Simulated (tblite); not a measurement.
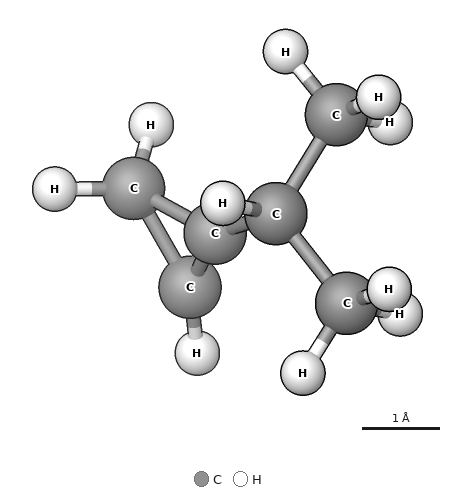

**Figure 1.** The starting structure (ball-and-stick view, seen at a tilt). Bond lengths as drawn: C–C 1.30 to 1.53 Å and C–H 1.06 to 1.10 Å.

Run report: C$_{6}$H$_{10}$, molecular dynamics

System: C$_{6}$H$_{10}$.
Method: GFN2-xTB Langevin dynamics, gas phase (tblite 0.8.0).

Input
```
{"job": {"kind": "md", "xc": "GFN2-xTB", "basis": "xTB", "temperature": 200, "steps": 2000, "every": 50}, "charge": 0, "multiplicity": 1}
C     -1.421811     0.457666    -1.099091
C     -0.534543     0.473222     0.145413
C     -1.084868    -0.463287     1.226713
C      0.843965     0.079838    -0.189367
C      1.757684    -0.338804    -1.012220
C      2.211785    -0.111388     0.402005
H     -1.020645     1.121538    -1.861158
H     -1.471794    -0.547775    -1.511090
H     -2.429792     0.781877    -0.849165
H     -0.504781     1.492095     0.555711
H     -0.442182    -0.451260     2.103923
H     -2.084599    -0.151830     1.520690
H     -1.135021    -1.482619     0.849112
H      2.077622    -0.641571    -1.977886
H      2.407388    -0.962523     1.046809
H      2.823992     0.753764     0.638191
```

The first line tells a small driver script what to run in tblite; the rest is the geometry in Å.

Run on 1 CPU thread, shared host.

Launched with:
```bash
OMP_NUM_THREADS=1 python <driver script> task.json out
```

Output
```
t/fs     T/K      E/eV
    0.0   162.6   -485.80404
   25.0    79.7   -485.59494
   50.0   118.7   -485.56228
   75.0   157.3   -485.54136
  100.0   168.4   -485.64072
  125.0   126.8   -485.60184
  150.0   142.7   -485.53077
  175.0   134.3   -485.50706
  200.0   175.2   -485.54656
  225.0   184.5   -485.51670
  250.0   128.5   -485.37039
  275.0   173.8   -485.50987
  300.0   166.6   -485.49173
  325.0   150.4   -485.40160
  350.0   214.7   -485.51976
  375.0   233.6   -485.49476
  400.0   174.1   -485.42416
  425.0   166.5   -485.41499
  450.0   168.3   -485.39346
  475.0   239.4   -485.52971
  500.0   163.3   -485.53708
  525.0   173.5   -485.51285
  550.0   210.7   -485.57413
  575.0   178.2   -485.45915
  600.0   275.7   -485.51458
  625.0   205.5   -485.39538
  650.0   188.6   -485.45527
  675.0   163.5   -485.41708
  700.0   176.3   -485.32147
  725.0   268.5   -485.53153
  750.0   220.2   -485.45170
  775.0   206.1   -485.43221
  800.0   274.4   -485.47467
  825.0   249.7   -485.46304
  850.0   144.9   -485.49230
  875.0   219.2   -485.51602
  900.0   223.6   -485.51697
  925.0   189.5   -485.48230
  950.0   199.1   -485.51249
  975.0   174.5   -485.40327
 1000.0   194.8   -485.43462
```

Trajectory as extended XYZ (Å, eV, eV/Å), 13 of the 41 frames kept, from step=0 to step=40
```
16
Properties=species:S:1:pos:R:3:forces:R:3 step=0 time_fs=0.0 energy=-485.80404 temperature=162.6
C    -1.4218    0.4577   -1.0991    0.0051   0.0002   0.0023
C    -0.5345    0.4732    0.1454   -0.0021  -0.0019  -0.0011
C    -1.0849   -0.4633    1.2267    0.0012   0.0031  -0.0007
C     0.8440    0.0798   -0.1894   -0.0057  -0.0003  -0.0010
C     1.7577   -0.3388   -1.0122   -0.0045  -0.0017  -0.0050
C     2.2118   -0.1114    0.4020    0.0060  -0.0052  -0.0049
H    -1.0206    1.1215   -1.8612   -0.0003  -0.0002   0.0029
H    -1.4718   -0.5478   -1.5111    0.0035   0.0060  -0.0003
H    -2.4298    0.7819   -0.8492    0.0064  -0.0031  -0.0039
H    -0.5048    1.4921    0.5557   -0.0053  -0.0049  -0.0046
H    -0.4422   -0.4513    2.1039   -0.0030   0.0048   0.0002
H    -2.0846   -0.1518    1.5207    0.0022  -0.0043   0.0058
H    -1.1350   -1.4826    0.8491   -0.0012   0.0044   0.0029
H     2.0776   -0.6416   -1.9779   -0.0020   0.0040  -0.0005
H     2.4074   -0.9625    1.0468    0.0028  -0.0063   0.0040
H     2.8240    0.7538    0.6382   -0.0031   0.0056   0.0040
16
Properties=species:S:1:pos:R:3:forces:R:3 step=3 time_fs=75.0 energy=-485.54136 temperature=157.3
C    -1.5484    0.5022   -1.0423   -0.3260   1.0448  -0.9427
C    -0.6177    0.4103    0.1765   -1.3776  -1.0060   0.1375
C    -1.2795   -0.4807    1.2643    0.7829  -0.1433   0.2345
C     0.6904   -0.1150   -0.1386    0.7195   0.4462  -0.8902
C     1.7168   -0.2777   -0.9309   -0.7658  -0.1761  -0.1181
C     2.0189   -0.2756    0.5184    0.0387   0.8837   0.2629
H    -1.1092    1.1531   -1.8336    0.0178  -0.4477   0.5502
H    -1.7509   -0.4539   -1.5175    0.2046  -0.1634   0.2498
H    -2.5425    0.9699   -0.8564    0.7174  -0.3722   0.4289
H    -0.4771    1.3960    0.6131   -0.0010   0.3065   0.0703
H    -0.5957   -0.6538    2.1293   -0.5146   0.4521  -0.5771
H    -2.1610    0.0538    1.5587   -0.4568  -0.0828   0.4954
H    -1.5476   -1.4848    0.9189    0.0237   0.3767  -0.2737
H     2.0897   -0.4321   -1.9009    0.2508  -0.0557  -0.3322
H     2.1946   -1.1697    1.0418    0.4524  -0.9939   0.6064
H     2.4739    0.6113    0.9505    0.2339  -0.0689   0.0981
16
Properties=species:S:1:pos:R:3:forces:R:3 step=7 time_fs=175.0 energy=-485.50706 temperature=134.3
C    -1.4951    0.5916   -0.9435    0.2563  -0.1885  -0.1747
C    -0.7482    0.4572    0.4041    0.0967  -0.6096  -0.1737
C    -1.4563   -0.4981    1.3598   -1.2721  -0.6466  -0.5897
C     0.6140   -0.0473    0.0931   -1.1964   0.6295   1.6647
C     1.5384   -0.3004   -0.7493    1.1405  -0.1366  -1.3348
C     1.7861   -0.8416    0.6273    0.4362   0.4399   0.2439
H    -0.9270    1.3435   -1.4954   -0.3014  -0.1131  -0.2316
H    -1.4915   -0.3562   -1.5350    0.0335   0.7073   0.6329
H    -2.5323    0.9308   -0.8310    0.3579  -0.1258   0.0918
H    -0.7805    1.4333    0.9076    0.5148   0.0018  -0.2170
H    -1.0103   -0.5929    2.3619   -0.0610  -0.0056  -0.6969
H    -2.4602   -0.0553    1.4378    0.1017  -0.3228   0.4951
H    -1.6306   -1.5006    0.8689    0.5359   0.8836   0.7043
H     1.8863   -0.1703   -1.7496    0.1868  -0.1933   0.1572
H     1.6785   -1.8899    0.8194   -0.1893  -0.5371  -0.0901
H     2.5772   -0.4341    1.2898   -0.6402   0.2169  -0.4813
16
Properties=species:S:1:pos:R:3:forces:R:3 step=10 time_fs=250.0 energy=-485.37039 temperature=128.5
C    -1.6553    0.6731   -0.7932    0.4180   0.2241   0.2591
C    -0.8462    0.2921    0.4874    0.0317   1.6714  -0.6850
C    -1.5907   -0.5459    1.4654    0.7090  -2.0437  -0.4126
C     0.4697   -0.2057    0.1233    1.3452  -1.1349  -0.4276
C     1.4905   -0.3135   -0.6841   -0.9393   0.1015   1.1092
C     1.7335   -0.9292    0.6452   -1.3513   0.5906   0.0856
H    -0.9756    1.3511   -1.3728   -0.8228  -0.8275   0.1364
H    -1.9043   -0.2618   -1.3195    0.1757   0.6304  -0.0780
H    -2.5962    1.2304   -0.5833    0.7391  -0.4921   0.0725
H    -0.5990    1.2348    0.9829   -0.1123   0.4543   0.2401
H    -0.9386   -1.0463    2.1716    0.4237   0.6054   0.6127
H    -2.3442    0.0039    1.9528   -0.9381   0.2690   0.4255
H    -1.9239   -1.4332    0.9347   -0.9780   0.0665  -0.2476
H     1.8799   -0.2173   -1.6275    0.6823   0.2729  -1.3316
H     1.7008   -1.9968    0.7331    0.0519  -0.4137   0.1975
H     2.2499   -0.4106    1.4315    0.5650   0.0257   0.0436
16
Properties=species:S:1:pos:R:3:forces:R:3 step=13 time_fs=325.0 energy=-485.40160 temperature=150.4
C    -1.9030    0.8146   -0.4376    1.9925   0.8855  -0.4342
C    -0.9404    0.4261    0.6953   -0.0268  -0.8589   0.0309
C    -1.5421   -0.8128    1.4446    0.4100   0.2628  -1.3355
C     0.3810   -0.0774    0.2373   -0.0554  -0.5434   0.0690
C     1.2733   -0.4486   -0.6352    0.0842   0.0690   0.1420
C     1.3803   -1.1360    0.7022    0.6733   1.2550  -0.1062
H    -1.3272    1.4752   -1.1505   -0.8476  -0.3600   0.6697
H    -2.1784   -0.0604   -1.0055   -0.4145  -0.0765   0.1024
H    -2.7023    1.3505    0.0446   -0.4794  -0.0039  -0.4499
H    -0.7901    1.2944    1.3871   -0.1708  -0.6667  -0.3871
H    -0.9834   -0.8668    2.3283    0.4039  -0.3745   1.5143
H    -2.5989   -0.6993    1.6329   -0.1103  -0.0180   0.0249
H    -1.3316   -1.7540    0.8756   -0.4626   0.9096   0.2883
H     1.8003   -0.3534   -1.5572   -0.2382   0.0481   0.0448
H     1.1418   -2.1783    0.7890   -0.2000  -0.2445   0.0353
H     2.2086   -0.8110    1.3623   -0.5583  -0.2837  -0.2087
16
Properties=species:S:1:pos:R:3:forces:R:3 step=17 time_fs=425.0 energy=-485.41499 temperature=166.5
C    -1.9086    0.7503   -0.2180   -0.2613  -0.8661  -2.4350
C    -1.1744    0.2574    0.9555    1.6713  -0.1789   1.8143
C    -2.0255   -0.7145    1.7664   -1.4748   0.4610  -0.8000
C     0.1155   -0.3508    0.4760   -1.6110   0.1546   1.5534
C     0.9372   -0.4482   -0.4943    1.1955  -0.6463  -0.9554
C     1.2881   -1.2758    0.7371   -0.4812   1.1979  -0.4457
H    -1.2251    1.3613   -0.8607   -1.0509  -0.2004   0.5657
H    -2.2241   -0.1486   -0.8186    0.4960   0.6746   0.1269
H    -2.8541    1.1740    0.0469   -0.1904   0.9588   0.1021
H    -0.9525    1.1299    1.6388    0.1767  -0.6440  -0.4730
H    -1.5481   -1.1670    2.6037    0.5002  -0.4419   0.2006
H    -2.8797   -0.1462    2.1502    0.1046   0.0902   0.2282
H    -2.5217   -1.4270    1.0856    0.6763  -0.2057   0.3661
H     1.2462   -0.2194   -1.4833    0.0945   0.0000  -0.0187
H     1.1973   -2.3409    0.7660   -0.2540  -0.3786  -0.1520
H     2.0651   -0.8926    1.3677    0.4085   0.0250   0.3225
16
Properties=species:S:1:pos:R:3:forces:R:3 step=20 time_fs=500.0 energy=-485.53708 temperature=163.3
C    -2.0673    0.7519   -0.2190    0.7257   0.6864   0.8284
C    -1.1134    0.1954    0.9028   -1.0512   1.6904  -0.9166
C    -1.9876   -0.6460    1.7967    1.0014  -1.5555   0.7193
C     0.0414   -0.4899    0.3598    1.0541  -0.4694  -0.1057
C     0.8891   -0.8222   -0.5712   -0.1285  -0.0582   0.8898
C     1.2378   -1.3062    0.8188   -1.0546  -1.1088  -0.9333
H    -1.5613    1.3985   -0.9278    0.3441  -0.2448  -0.1672
H    -2.5263   -0.0713   -0.7128   -0.2667  -0.4839  -0.4590
H    -2.8441    1.3932    0.2078    0.0635  -0.3116   0.2164
H    -0.6804    1.0538    1.4527   -0.3447  -0.0810   0.0629
H    -1.4416   -0.9052    2.7181   -0.2218   0.2381  -0.0963
H    -2.9187   -0.1791    2.0564   -0.2326   0.1646  -0.0346
H    -2.1481   -1.6231    1.3122   -0.3347   0.4227   0.0347
H     1.3168   -0.7987   -1.5255   -0.0611   0.0493  -0.6353
H     1.0563   -2.3763    1.0248    0.1751   0.4542   0.0180
H     2.1148   -0.9424    1.2899    0.3321   0.6076   0.5787
16
Properties=species:S:1:pos:R:3:forces:R:3 step=23 time_fs=575.0 energy=-485.45915 temperature=178.2
C    -1.9208    0.8206   -0.2848    1.4637   1.9335   0.0898
C    -1.0828    0.3042    0.8567   -0.4375  -1.4571   0.9076
C    -1.9441   -0.6798    1.7590    1.5568   0.0747  -1.0487
C     0.0944   -0.4165    0.3498   -0.3360  -0.1856  -0.2474
C     0.8328   -0.8237   -0.6367    0.0107  -0.2119  -1.2614
C     1.3185   -1.2156    0.6834    0.7493  -0.3467   1.8712
H    -1.2254    1.5085   -0.8188   -0.7976   0.1705   0.2156
H    -2.1333    0.1044   -1.0138   -0.7169  -1.3459  -0.6732
H    -2.7944    1.3370    0.0973   -0.0345   0.0232  -0.2692
H    -0.7197    1.1432    1.4648   -0.1451  -0.1174   0.1065
H    -1.2464   -1.3305    2.3132   -0.5040   0.2703  -0.1285
H    -2.5173   -0.0825    2.4189   -0.6040   0.2645   0.6402
H    -2.5891   -1.2891    1.1170    0.2263   0.1607   0.2430
H     1.1421   -0.9740   -1.6440   -0.3228   0.2542  -0.0782
H     1.3165   -2.2565    1.0862   -0.3364   0.7551  -0.4547
H     2.1344   -0.6313    1.1091    0.2280  -0.2420   0.0873
16
Properties=species:S:1:pos:R:3:forces:R:3 step=27 time_fs=675.0 energy=-485.41708 temperature=163.5
C    -1.8222    0.9070   -0.2307    0.2911  -0.7878   1.6027
C    -0.8667    0.2620    0.8455    0.3917   0.1837   0.9175
C    -1.6182   -0.7061    1.8356    1.4549  -0.1650  -1.2509
C     0.2832   -0.4621    0.2471   -0.8524   0.3039  -0.0726
C     1.0227   -0.8554   -0.7470   -0.1018   0.0668   0.5742
C     1.5150   -1.1939    0.6613   -0.2790   0.0453  -1.0287
H    -1.2797    1.6160   -0.8654   -0.3226  -0.5270   0.1142
H    -2.3401    0.0897   -0.7462    0.5558   0.3294  -0.3484
H    -2.6194    1.4045    0.3257    0.1956   0.3482  -0.1305
H    -0.4013    0.9981    1.5583   -0.3997   0.1313  -0.9237
H    -1.0424   -1.0102    2.7247    0.1221   0.2817  -0.6231
H    -2.4928   -0.2367    2.1837   -1.1568   0.2915   0.1629
H    -1.7744   -1.5719    1.2045   -0.6712  -0.4019   0.4087
H     1.2050   -0.9096   -1.7891    0.1160  -0.0602  -0.0010
H     1.4686   -2.2310    0.9699    0.0902   0.1252   0.2451
H     2.3023   -0.5771    1.0436    0.5661  -0.1649   0.3537
16
Properties=species:S:1:pos:R:3:forces:R:3 step=30 time_fs=750.0 energy=-485.45170 temperature=220.2
C    -1.7516    0.6629   -0.0531    0.9517   2.0605   0.7062
C    -0.7316    0.3992    1.0756    0.1712  -2.0131  -0.1044
C    -1.3855   -0.5036    2.1659   -0.2154  -0.4547  -0.6653
C     0.4408   -0.4059    0.5382   -1.2226   0.5332  -0.3112
C     0.9297   -0.9873   -0.5246    0.3484  -0.7367   0.6628
C     1.6358   -1.2393    0.8486    0.3670   0.8437  -0.9729
H    -1.2954    1.4383   -0.7263   -0.6272  -0.6155   0.4703
H    -1.9737   -0.1930   -0.6408   -0.1831  -0.6622  -0.1397
H    -2.6441    1.0828    0.4439    0.2607  -0.2322  -0.5980
H    -0.3844    1.2991    1.5565    0.1076   0.4800  -0.0363
H    -0.6165   -0.9150    2.8119    0.0309   0.1767   0.2133
H    -2.1417    0.0271    2.7759    0.4283  -0.3345  -0.5222
H    -1.8322   -1.3887    1.6417    0.0656   0.8349   0.5484
H     0.8306   -1.3753   -1.5448    0.3297   0.5915   1.0265
H     1.5549   -2.2063    1.3242   -0.1606  -0.0203   0.0757
H     2.5936   -0.7206    1.0865   -0.6523  -0.4515  -0.3532
16
Properties=species:S:1:pos:R:3:forces:R:3 step=33 time_fs=825.0 energy=-485.46304 temperature=249.7
C    -1.7340    0.8100    0.1210   -0.6050   0.0454  -1.4851
C    -0.6807    0.5318    1.1578    1.1267  -0.5297   0.8391
C    -1.3153   -0.0428    2.4644   -1.5277   2.1435  -1.7846
C     0.2975   -0.5015    0.6904    0.0040   0.7704  -0.7238
C     0.8220   -1.1645   -0.3014    0.1091   0.1719  -0.1902
C     1.5192   -1.3287    1.0084   -0.6939  -0.1980   0.7244
H    -1.3239    1.1274   -0.8688   -0.0202   0.0078   0.9054
H    -2.2711   -0.1056   -0.1096   -0.0010  -0.3564   0.0799
H    -2.5310    1.5130    0.3975    0.6191   0.0928   0.2665
H    -0.0315    1.4283    1.3529   -0.7539  -0.3887   0.1216
H    -0.6082   -0.1263    3.2178    1.0216  -0.0976   1.3281
H    -2.1778    0.6119    2.7354    0.8089  -0.2324   0.2175
H    -1.7632   -0.9672    2.2250   -0.2281  -1.2177  -0.1697
H     0.9385   -1.3467   -1.3445   -0.1702  -0.1884   0.1408
H     1.3044   -2.1908    1.6326    0.2789  -0.3307  -0.1658
H     2.4906   -0.9053    1.2210    0.0318   0.3081  -0.1042
16
Properties=species:S:1:pos:R:3:forces:R:3 step=37 time_fs=925.0 energy=-485.48230 temperature=189.5
C    -1.5700    1.2065    0.2206    0.1172   0.6123   0.8400
C    -0.4760    0.6171    1.1731    0.6780  -0.2947  -1.2896
C    -1.0986    0.1485    2.4874    0.3784   0.6435   0.2761
C     0.3121   -0.5289    0.5566   -1.0397   0.1802  -0.9941
C     0.3840   -1.4688   -0.3705    0.4742   0.7464   0.1020
C     1.3490   -1.5805    0.8066   -0.4886   0.0801  -0.3063
H    -1.2333    1.6497   -0.7358    0.1984  -0.7354   0.5433
H    -2.3198    0.4303    0.0570    0.0914   0.3028  -0.1696
H    -2.0341    2.0767    0.7595    0.1858  -0.8931  -0.3371
H     0.2650    1.4041    1.3908   -0.1633  -0.0610   0.0134
H    -0.3035   -0.2411    3.1373   -0.2947   0.2473  -0.0425
H    -1.5904    1.0245    2.9574    0.2218  -0.7048  -0.0734
H    -1.8053   -0.6490    2.3278   -0.3090  -0.0861  -0.0900
H     0.2555   -1.8196   -1.4043   -0.0768   0.2900   1.2549
H     1.0766   -2.2756    1.5864    0.4283  -0.4325   0.0541
H     2.4198   -1.4026    0.6613   -0.4014   0.1051   0.2189
16
Properties=species:S:1:pos:R:3:forces:R:3 step=40 time_fs=1000.0 energy=-485.43462 temperature=194.8
C    -1.2733    1.6604    0.3139   -1.4183  -2.1028   1.3895
C    -0.4261    0.6810    1.1842   -0.7859   0.0727   0.1438
C    -1.1661    0.2680    2.5049    1.1039   0.5112  -0.0381
C     0.0722   -0.5016    0.4423   -1.2238   1.3136   0.7016
C    -0.0595   -1.4485   -0.4195    0.0056  -1.2279   0.0199
C     1.2391   -1.3942    0.4058    0.2440  -0.1905  -0.6247
H    -0.6472    1.9697   -0.4555    0.5896   0.7204  -1.3908
H    -2.1694    1.1140   -0.0462    0.6292   0.1875  -0.2375
H    -1.6998    2.4728    0.8828    0.4307   0.3171   0.2683
H     0.4823    1.2141    1.4047    0.4246   0.4724   0.7355
H    -0.6058   -0.4879    3.0660    0.0611   0.1352  -0.2881
H    -1.2299    1.1501    3.1488   -0.0376  -0.0804  -0.1362
H    -2.1575   -0.1144    2.3711   -0.3977  -0.1198  -0.4980
H    -0.7063   -2.0650   -1.0202    0.5517   0.3370   0.0638
H     1.4267   -2.0477    1.2548   -0.0646  -0.1436  -0.2439
H     2.1458   -1.0484   -0.0968   -0.1125  -0.2020   0.1349
```

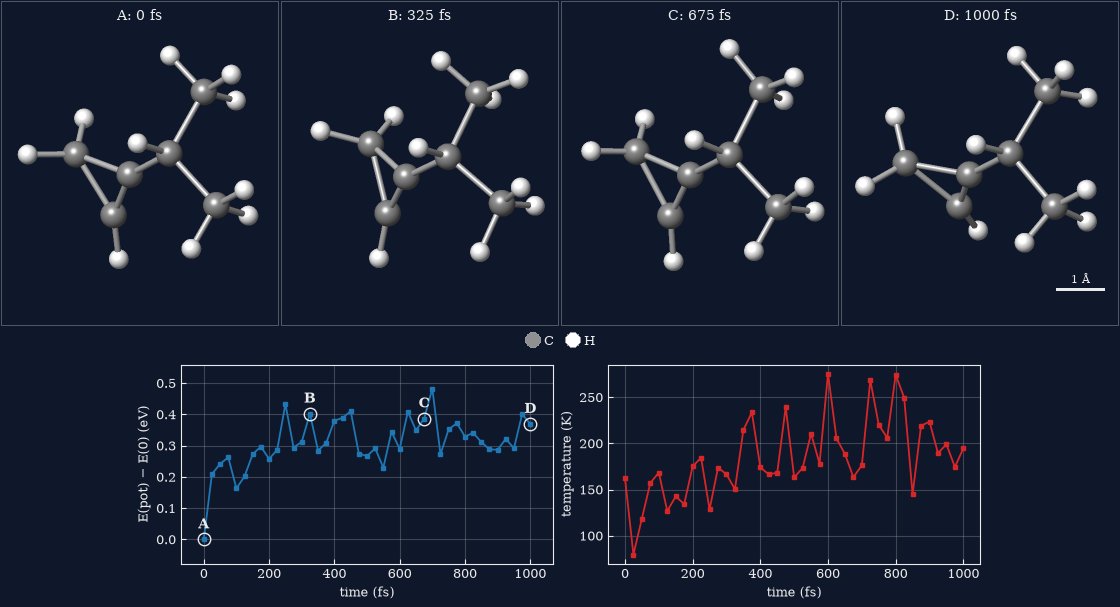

**Figure 2.** Frames of the molecular dynamics (ball-and-stick, seen at a tilt) above the curves, on which the letters mark them. The trajectory kept here has 41 frames over 1000 fs. The temperature starts at 163 K, ranges from 80 to 276 K and averages 205 K over the second half. The potential energy ends 0.369 eV above its first value. After an unweighted best fit of the last frame on the first, the root-mean-square displacement is 0.39 Å, and H14 has moved furthest (0.82 Å).

Results in brief

```tsv
quantity	value
outcome	finished
mean temperature over the second half	205 K
trajectory	41 frames kept, 1000 fs
wall time	21 s
peak memory	0.18 GiB
```

Hardware: one thread of Intel Xeon at 2.5 GHz. The machine was shared with other jobs.
